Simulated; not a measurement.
# HfO2, the end x = 0 of the tetragonal HfO2-TiO2 line (96 atoms) under strain

Aim: relax HfO2, the end x = 0 of the tetragonal HfO2-TiO2 line (96 atoms), then change its volume and shape to read moduli from the stress.

Method: Kohn-Sham DFT, r2SCAN, PAW (set soft_2), plane waves.

### 1. The structure

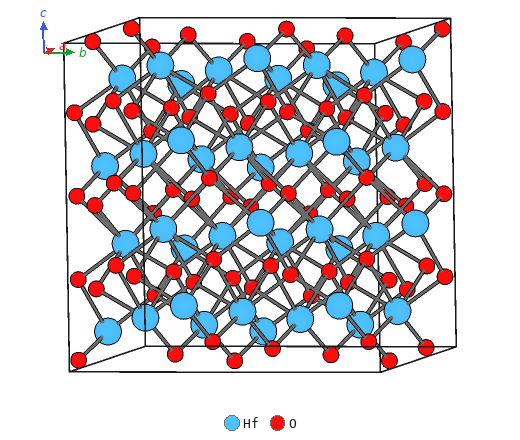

The starting structure, seen slightly off an axis (hafnium blue, oxygen red). Some periodic images of atoms are drawn too.

The cell holds 96 atoms: 32 Hf and 64 O. Its edges and angles: a = 10.154 Å, b = 10.154 Å, c = 10.460 Å, α = 90.0°, β = 90.0°, γ = 90.0°. It derives from HfO2 (tetragonal HfO2-TiO2), repeated 2×2×2. Tetragonal HfO2-TiO2: 96 atoms, 0 of 32 Hf sites given to Ti at random, cell and internal coordinates interpolated linearly between the end members (Vegard's rule); not relaxed, displaced by a Gaussian of 0.02 Å. Lattice constants are starting values near those of PBE.

What the set-up can't give: The Brillouin zone is sampled at Γ only. The levels lack spin–orbit coupling, which is large for the heavy elements here.

### 2. Single point at the start

A single point comes first, to see the forces before anything moves.

input.yaml

```yaml
crystal:
  lattice:
    - [10.15405, 0.0, 0.0]
    - [0.0, 10.15405, 0.0]
    - [0.0, 0.0, 10.46]
  atoms:
    - { symbol: Hf, position: [0.2532, 0.3738, 0.12399] }
    - { symbol: Hf, position: [0.24789, 0.1267, 0.3706] }
    - { symbol: O, position: [0.12844, 0.9985, 0.02561] }
    - { symbol: O, position: [0.12451, 0.00288, 0.27106] }
    - { symbol: O, position: [0.37436, 0.99924, 0.47717] }
    - { symbol: O, position: [0.37283, 0.99966, 0.22332] }
    - { symbol: Hf, position: [8.0e-05, 0.12615, 0.1229] }
    - { symbol: Hf, position: [0.00225, 0.37678, 0.37596] }
    - { symbol: O, position: [0.37677, 0.24865, 0.02477] }
    - { symbol: O, position: [0.37316, 0.24947, 0.27601] }
    - { symbol: O, position: [0.12364, 0.24922, 0.47369] }
    - { symbol: O, position: [0.12334, 0.24868, 0.22498] }
    - { symbol: Hf, position: [0.2478, 0.37546, 0.62817] }
    - { symbol: Hf, position: [0.25146, 0.12462, 0.8733] }
    - { symbol: O, position: [0.12353, 0.00333, 0.5251] }
    - { symbol: O, position: [0.12375, 0.00038, 0.77902] }
    - { symbol: O, position: [0.37524, 0.00122, 0.97557] }
    - { symbol: O, position: [0.37431, 0.99775, 0.72433] }
    - { symbol: Hf, position: [0.99959, 0.12616, 0.6266] }
    - { symbol: Hf, position: [0.00183, 0.37556, 0.87669] }
    - { symbol: O, position: [0.37351, 0.25247, 0.52598] }
    - { symbol: O, position: [0.37441, 0.25096, 0.77486] }
    - { symbol: O, position: [0.12723, 0.25299, 0.97918] }
    - { symbol: O, position: [0.12225, 0.24716, 0.72404] }
    - { symbol: Hf, position: [0.25032, 0.87673, 0.1256] }
    - { symbol: Hf, position: [0.24602, 0.6244, 0.37658] }
    - { symbol: O, position: [0.12545, 0.5015, 0.02457] }
    - { symbol: O, position: [0.1246, 0.50037, 0.27578] }
    - { symbol: O, position: [0.37539, 0.50023, 0.47372] }
    - { symbol: O, position: [0.37574, 0.50024, 0.22716] }
    - { symbol: Hf, position: [0.00236, 0.62536, 0.12428] }
    - { symbol: Hf, position: [0.99874, 0.87583, 0.37515] }
    - { symbol: O, position: [0.37432, 0.75009, 0.02381] }
    - { symbol: O, position: [0.37637, 0.74912, 0.27734] }
    - { symbol: O, position: [0.12579, 0.75117, 0.47291] }
    - { symbol: O, position: [0.12533, 0.75146, 0.22318] }
    - { symbol: Hf, position: [0.24948, 0.87506, 0.62237] }
    - { symbol: Hf, position: [0.25062, 0.62667, 0.87336] }
    - { symbol: O, position: [0.12569, 0.49742, 0.52493] }
    - { symbol: O, position: [0.12182, 0.50221, 0.77578] }
    - { symbol: O, position: [0.37495, 0.49847, 0.97744] }
    - { symbol: O, position: [0.37887, 0.49634, 0.72736] }
    - { symbol: Hf, position: [0.00321, 0.62567, 0.62271] }
    - { symbol: Hf, position: [0.0017, 0.87464, 0.87385] }
    - { symbol: O, position: [0.37258, 0.75108, 0.52652] }
    - { symbol: O, position: [0.37377, 0.75103, 0.77281] }
    - { symbol: O, position: [0.12658, 0.75009, 0.97464] }
    - { symbol: O, position: [0.1248, 0.75171, 0.72643] }
    - { symbol: Hf, position: [0.75104, 0.37527, 0.12515] }
    - { symbol: Hf, position: [0.75122, 0.12546, 0.37631] }
    - { symbol: O, position: [0.62439, 0.9952, 0.02699] }
    - { symbol: O, position: [0.62931, 0.00087, 0.27481] }
    - { symbol: O, position: [0.87473, 0.99977, 0.47503] }
    - { symbol: O, position: [0.87279, 0.99898, 0.22309] }
    - { symbol: Hf, position: [0.50049, 0.12442, 0.12595] }
    - { symbol: Hf, position: [0.49966, 0.37694, 0.37541] }
    - { symbol: O, position: [0.87931, 0.24626, 0.02376] }
    - { symbol: O, position: [0.87678, 0.25498, 0.27452] }
    - { symbol: O, position: [0.62509, 0.24955, 0.47755] }
    - { symbol: O, position: [0.62443, 0.25134, 0.22439] }
    - { symbol: Hf, position: [0.74749, 0.37562, 0.62596] }
    - { symbol: Hf, position: [0.75255, 0.12478, 0.87382] }
    - { symbol: O, position: [0.62611, 0.00047, 0.52554] }
    - { symbol: O, position: [0.62486, 0.00229, 0.77571] }
    - { symbol: O, position: [0.87875, 0.00219, 0.97626] }
    - { symbol: O, position: [0.87179, 0.00119, 0.7258] }
    - { symbol: Hf, position: [0.5016, 0.12706, 0.62423] }
    - { symbol: Hf, position: [0.50162, 0.37389, 0.87874] }
    - { symbol: O, position: [0.87238, 0.24653, 0.52184] }
    - { symbol: O, position: [0.87325, 0.2478, 0.77874] }
    - { symbol: O, position: [0.62436, 0.24736, 0.97713] }
    - { symbol: O, position: [0.62384, 0.24756, 0.72667] }
    - { symbol: Hf, position: [0.75123, 0.87414, 0.12769] }
    - { symbol: Hf, position: [0.75025, 0.62818, 0.37596] }
    - { symbol: O, position: [0.62807, 0.50022, 0.02267] }
    - { symbol: O, position: [0.62982, 0.49893, 0.27462] }
    - { symbol: O, position: [0.87362, 0.4996, 0.47546] }
    - { symbol: O, position: [0.8754, 0.5013, 0.22843] }
    [... 12 atom lines left out ...]
    - { symbol: Hf, position: [0.50165, 0.62804, 0.62645] }
    - { symbol: Hf, position: [0.50174, 0.87327, 0.87334] }
    - { symbol: O, position: [0.87216, 0.75243, 0.52451] }
    - { symbol: O, position: [0.87776, 0.74846, 0.77416] }
    - { symbol: O, position: [0.62519, 0.75181, 0.97512] }
    - { symbol: O, position: [0.62542, 0.75003, 0.72534] }
kpoints:
  mp_grid: { grid: [1, 1, 1] }
hamiltonian:
  xc: r2scan
scf:
  occupations: { method: fixed }
output:
  forces: true
```

Started as:

```console
$ dft run input.yaml --threads 4 --pin off --max-ram 8192MiB --backend cpu --events-out ev --progress --plain --runs-dir out
```

Numbers of over 12 decimals in the logs are rounded to 6 here.

The log of the run:

```text
Engine: dft, aarch64-unknown-linux-gnu
Pseudopotentials: kind: paw
Pseudopotential: Hf, paw, valence charge 26, recommended cutoff 500 eV (meta_gga), Hf.paw
Pseudopotential: O, paw, valence charge 6, recommended cutoff 500 eV (meta_gga), O.paw
[... 6 lines on functional and potentials left out ...]
Crystal: 96 atoms, lattice volume = 1078.475 Å³
Basis set: ecut = 500 eV, 27483 PW (Γ), exchange–correlation on 300×300×320 points (64 copies of the dense FFT grid, shifted against one another)
Bands: 730, of which v1, the nominal top of the filled ones, is band 608 counted from 1 (607 counted from 0)
Symmetry: 1 space group operations
Space group: P1 (ITA 1), of the structure as read, at distance tolerance 1.0e-4 Å
k-points: 1
[... 7 lines on functional and potentials left out ...]
Initial density: superposition of atomic densities (neutral atoms: chi_scale 0, normalization atom), corrected by the library's trained network
Initial wavefunctions: pseudopotential atomic-orbital guess
Functional: x = r2scan, c = r2scan; τ floored in thin density (d = 2e-4 eV/Å³)
SCF iter   1: F=—  HF=-540037.684953 eV  |F-HF|=—  |Δ(HF+E_count)|=         —  Δρ=1.13e-2  dr2=1.19e0  dr2_τ=6.88e0  ethr=1.77e-3  ⟨swp⟩=4.0  Hψ=1999  notcnv=0  defer=120
preconditioner: auto → Resta (q_TF=auto, 2.783 Å⁻¹)  ε∞=5.0  [insulator: Δε(μ)=5.170 eV  Ē_g=19.113 eV  n_scr=404 (ndim 8)  ℏωp=38.4 eV  f_vac=0.061  ε∞_Penn≈5.0]
SCF iter   2: F=—  HF=-540039.397693 eV  |F-HF|=—  |Δ(HF+E_count)|=    1.71e0  Δρ=5.77e-3  dr2=2.72e-1  dr2_τ=4.31e-2  ethr=9.79e-5  ⟨swp⟩=2.0  Hψ=1421  notcnv=0  defer=120
SCF iter   3: F=—  HF=-540039.389489 eV  |F-HF|=—  |Δ(HF+E_count)|=   8.20e-3  Δρ=3.41e-3  dr2=4.93e-2  dr2_τ=1.24e-2  ethr=2.24e-5  ⟨swp⟩=2.0  Hψ=1032  notcnv=0  defer=120
SCF iter   4: F=—  HF=-540039.392908 eV  |F-HF|=—  |Δ(HF+E_count)|=   3.42e-3  Δρ=1.01e-3  dr2=6.78e-3  dr2_τ=1.22e-3  ethr=4.06e-6  ⟨swp⟩=2.0  Hψ=1032  notcnv=0  defer=120
SCF iter   5: F=—  HF=-540039.393342 eV  |F-HF|=—  |Δ(HF+E_count)|=   4.34e-4  Δρ=1.81e-4  dr2=1.79e-4  dr2_τ=3.41e-5  ethr=5.57e-7  ⟨swp⟩=2.0  Hψ=1190  notcnv=0  defer=120
SCF iter   6: F=—  HF=-540039.393582 eV  |F-HF|=—  |Δ(HF+E_count)|=   2.40e-4  Δρ=5.79e-5  dr2=2.89e-5  dr2_τ=5.16e-6  ethr=1.47e-8  ⟨swp⟩=2.0  Hψ=1222  notcnv=0  defer=116
SCF iter   7: F=—  HF=-540039.391114 eV  |F-HF|=—  |Δ(HF+E_count)|=   2.47e-3  Δρ=1.62e-5  dr2=2.56e-6  dr2_τ=3.02e-7  ethr=2.37e-9  ⟨swp⟩=2.0  Hψ=1222  notcnv=0  defer=116
SCF iter   8: F=—  HF=-540039.391115 eV  |F-HF|=—  |Δ(HF+E_count)|=   1.10e-6  Δρ=7.01e-6  dr2=5.08e-7  dr2_τ=6.70e-8  ethr=2.11e-10  ⟨swp⟩=2.0  Hψ=1216  notcnv=0  defer=116
SCF iter   9: F=—  HF=-540039.391115 eV  |F-HF|=—  |Δ(HF+E_count)|=   1.66e-7  Δρ=3.71e-6  dr2=1.09e-7  dr2_τ=1.82e-8  ethr=4.18e-11  ⟨swp⟩=3.0  Hψ=1236  notcnv=0  defer=116
SCF iter  10: F=-540039.391115 eV  HF=-540039.391115 eV  |F-HF|=6.98e-10  |Δ(HF+E_count)|=   3.61e-8  Δρ=7.98e-7  dr2=6.25e-9  dr2_τ=1.03e-9  ethr=8.22e-12  ⟨swp⟩=4.0  Hψ=2366  notcnv=0
SCF 1 converged in 10 iterations: F = -540039.391115 eV  dr2 = 6.25e-9
  greatest PAW one-centre occupation: 0.999 electrons in one spin orbital (limit 2), on the Hf atom at site 0 (counted from 0), in its partial waves of l = 3
SCF converged after 10 iterations
Free energy (F): -540039.391115 eV
Harris-Foulkes:  -540039.391115 eV  (|F-HF|=6.98e-10)
Internal energy: -540039.391115 eV  (E = F + TS)
E sigma→0 (E₀):  -540039.391115 eV
Fermi energy:    14.398791 eV
--- Per-component energies (eV) ---
  E_band       = -67.339281
  E_kinetic    = 24757.283766
  E_local      = -187984.619661  (includes V_loc(G=0)·N_el)
  E_nonlocal   = -36882.719818
  E_hartree    = 86046.545413
  E_xc         = -13781.067017
  E_vxc        = -16154.907561  (∫ρ·V_xc dr)
  E_paw        = -232676.648600  (= ΣΔE_a)
  E_vpaw       = 43219.566049  (= ΣTr[D̂ρ^β])
  E_aug_tail   = 0.066609  (compensation charges beyond the density's cutoff)
  E_vtau       = 884.899377  (kinetic-family band-sum trace: ∫τ·v_τ [+ j·A + Jᵃ·Aᵃ] dr)
  E_ewald      = -179526.476286
  E_core_change = 8.244480  (= ΣΔE_core)
  E_smearing   = -0.000000  (= −TS)
  E_closure    = -0.000000  (closes the sum)
  Σ components = -540039.391115   (vs F -540039.391115, Δ=0.00e0)
--- Forces (eV/Å), atoms counted from 1 ---
  atom   1  Hf    -0.47779269    -0.06294366     0.11868643
  atom   2  Hf    -0.03458696    -0.28702121     0.68112099
  atom   3  O     -0.37704398     0.43523940     0.07299581
  atom   4  O     -0.28924011    -0.55658936     0.79698393
  atom   5  O     -0.00070024     0.07140466    -0.80667309
  atom   6  O      0.48825654     0.21229937     0.26373212
  atom   7  Hf     0.20588346    -0.66203211     0.26588474
  atom   8  Hf    -0.80337978    -0.25778094    -0.23151209
  atom   9  O     -0.08347253     0.26751272     0.31847833
  atom  10  O      0.31393606     0.31952328    -0.07579544
  atom  11  O      0.08996814     0.11783005     0.01353647
  atom  12  O      0.62876152     0.52310975    -0.19021264
  atom  13  Hf     0.89873130    -0.40155245    -0.23299049
  atom  14  Hf     0.09361993    -0.24379565     0.54120467
[...]
atom  95  O     -0.11224086    -0.39197145    -0.32456879
  atom  96  O     -0.08393138     0.25346240     0.16471606
  max |Σ_I F_I| component: 5.62e-5 eV/Å
```

Elapsed: 72 s, on 4 threads of Arm Neoverse V1, shared host; peak memory 3.7 GiB; 4.6 min of CPU time.

The r.m.s. force at the start is 0.39 eV/Å.

### 3. Cell and atoms relaxed

Cell and atoms are freed together, to release stress as well as forces.

input.yaml

```yaml
crystal:
  lattice:
    - [10.15405, 0.0, 0.0]
    - [0.0, 10.15405, 0.0]
    - [0.0, 0.0, 10.46]
  atoms:
    [... the 96 atom lines of step 2 ...]
kpoints:
  mp_grid: { grid: [1, 1, 1] }
hamiltonian:
  xc: r2scan
scf:
  occupations: { method: fixed }
output:
  forces: true
relax:
  f_tol: 0.05
  max_steps: 150
  cell: {}
```

The log of the run:

```text
[...]
Crystal: 96 atoms, lattice volume = 1078.475 Å³
Basis set: ecut = 500 eV, 27483 PW (Γ), exchange–correlation on 300×300×320 points (64 copies of the dense FFT grid, shifted against one another)
Bands: 730, of which v1, the nominal top of the filled ones, is band 608 counted from 1 (607 counted from 0)
Symmetry: 1 space group operations
[...]
k-points: 1
[...]
SCF iter   1: F=—  HF=-540037.684949 eV  |F-HF|=—  |Δ(HF+E_count)|=         —  Δρ=1.13e-2  dr2=1.19e0  dr2_τ=6.88e0  ethr=1.77e-3  ⟨swp⟩=4.0  Hψ=1999  notcnv=0  defer=120
[...]
SCF iter  10: F=-540039.391115 eV  HF=-540039.391115 eV  |F-HF|=6.98e-10  |Δ(HF+E_count)|=   3.62e-8  Δρ=7.99e-7  dr2=6.26e-9  dr2_τ=1.03e-9  ethr=8.22e-12  ⟨swp⟩=4.0  Hψ=2366  notcnv=0
SCF 1 converged in 10 iterations: F = -540039.391115 eV  dr2 = 6.26e-9
[...]
relax step   1: F+E_penalty+E_count = -540039.39111471 eV  Δ(F+E_penalty+E_count) = +0.000e0 eV  max|allowed force component| = 1.338e0 eV/Å  Δτ_max = 0.0000 Å  P = -3.826 GPa  Ω = 1078.475 Å³  (10 SCF iters, dr2 threshold 1.00e-7 eV, accepted)
[...]
relax step   2: F+E_penalty+E_count = -540039.88255000 eV  Δ(F+E_penalty+E_count) = -4.914e-1 eV  max|allowed force component| = 9.392e-1 eV/Å  Δτ_max = 0.0933 Å  P = +1.128 GPa  Ω = 1058.013 Å³  energy of the carried Pulay correction = +1.088e-2 eV  (8 SCF iters, dr2 threshold 9.60e-6 eV, accepted)
[...]
relax step   3: F+E_penalty+E_count = -540040.51742988 eV  Δ(F+E_penalty+E_count) = -6.349e-1 eV  max|allowed force component| = 1.370e-1 eV/Å  Δτ_max = 0.0864 Å  P = +1.107 GPa  Ω = 1070.154 Å³  energy of the carried Pulay correction = +4.401e-3 eV  (8 SCF iters, dr2 threshold 9.60e-6 eV, accepted)
[...]
relax step   4: F+E_penalty+E_count = -540040.61431813 eV  Δ(F+E_penalty+E_count) = -9.689e-2 eV  max|allowed force component| = 1.793e-2 eV/Å  Δτ_max = 0.0203 Å  P = +0.051 GPa  Ω = 1069.427 Å³  energy of the carried Pulay correction = +4.787e-3 eV  (6 SCF iters, dr2 threshold 8.86e-6 eV, accepted)
[...]
relax step   5: F+E_penalty+E_count = -540040.61494670 eV  Δ(F+E_penalty+E_count) = -6.286e-4 eV  max|allowed force component| = 1.528e-2 eV/Å  Δτ_max = 0.0015 Å  P = -0.018 GPa  Ω = 1069.489 Å³  energy of the carried Pulay correction = +4.754e-3 eV  (7 SCF iters, dr2 threshold 1.70e-8 eV, accepted)
[...]
relax step   6: F+E_penalty+E_count = -540040.60945143 eV  Δ(F+E_penalty+E_count) = +5.495e-3 eV  max|allowed force component| = 1.527e-2 eV/Å  Δτ_max = 0.0000 Å  P = -0.012 GPa  Ω = 1069.489 Å³  stress off target by 2.50e-2 GPa  SCF on the basis re-selected at this cell (its energy is not comparable with the rows above)  (5 SCF iters)
basis re-selected at this cell: Δ(F+E_penalty+E_count) = +5.495e-3 eV, ΔP = +0.006 GPa vs the last step (what re-selecting the basis moved, of the pressure what is left beyond the Pulay correction that the steps carried, after the strain that the cell walked since its last selection, [...]
SCF converged after 5 iterations
Free energy (F): -540040.609451 eV
[...]
Internal energy: -540040.609451 eV  (E = F + TS)
E sigma→0 (E₀):  -540040.609451 eV
Fermi energy:    14.400129 eV
[...]
--- Forces (eV/Å), atoms counted from 1 ---
  atom   1  Hf    -0.00655141     0.01128124     0.01091288
  atom   2  Hf     0.00279613    -0.00385007     0.01085858
  atom   3  O     -0.00487484    -0.00064000    -0.00458268
  atom   4  O     -0.00232462     0.00377021    -0.00558860
  atom   5  O     -0.00254013    -0.00160648    -0.00154434
  atom   6  O      0.00011427    -0.00025568     0.00076324
  atom   7  Hf     0.00684704    -0.00002203     0.00624945
  atom   8  Hf     0.00047024     0.00170960     0.00527197
  atom   9  O     -0.00229519    -0.00755415    -0.00350409
  atom  10  O      0.00514135     0.00016053    -0.00406134
  atom  11  O      0.00264524     0.00057212    -0.00038533
  atom  12  O     -0.00135393    -0.00066733    -0.00201918
  atom  13  Hf    -0.00131185     0.00323472    -0.00443932
  atom  14  Hf    -0.00290189     0.01527165     0.00424603
[...]
atom  95  O      0.00118746     0.00566897     0.00743349
  atom  96  O     -0.00175334    -0.00005432     0.00204061
  max |Σ_I F_I| component: 3.28e-4 eV/Å
--- Stress (GPa, compression-positive) ---
       -0.021920       0.002975      -0.000867
        0.002975      -0.022140      -0.000114
       -0.000867      -0.000114       0.007901
  P = ⅓ Tr σ = -0.0121 GPa (-0.121 kbar)
--- Relaxed structure (5 steps of the walk, 5 accepted, 1 SCFs on fresh bases) ---
  F+E_penalty+E_count = -540040.60945143 eV   max|allowed force component| = 1.527e-2 eV/Å   (the final SCF, on the basis selected at the relaxed cell)
  cell:  # Å, volume = 1069.4891 Å³
    - [10.116232, -0.000120426, 0.00197349]
    - [-0.000120426, 10.116212, 0.0002586]
    - [0.00203295, 0.000266392, 10.450562]
  atoms:
    - { symbol: Hf, position: [0.250524, 0.374382, 0.124876] }
    - { symbol: Hf, position: [0.249333, 0.125727, 0.375190] }
    - { symbol: O, position: [0.125610, 0.999840, 0.028537] }
    - { symbol: O, position: [0.125402, -0.000426108, 0.278649] }
[...]
- { symbol: O, position: [0.625930, 0.750387, 0.721934] }
```

The job ended after 5.9 min (4 threads; peak memory 3.7 GiB).

The relaxation converged after 5 steps, with a largest force component of 0.015 eV/Å.

[end of part 1 of 3]

[Logs are printed without paths, hosts, clocks, repeated set-up lines and the standing remarks that a program may print on its own settings, such as how far it seeks lower states.]

[Hosts, paths, dates, database ids (printed as entryN), source tags and the programs' standing remarks are cut or masked in the printed files.]
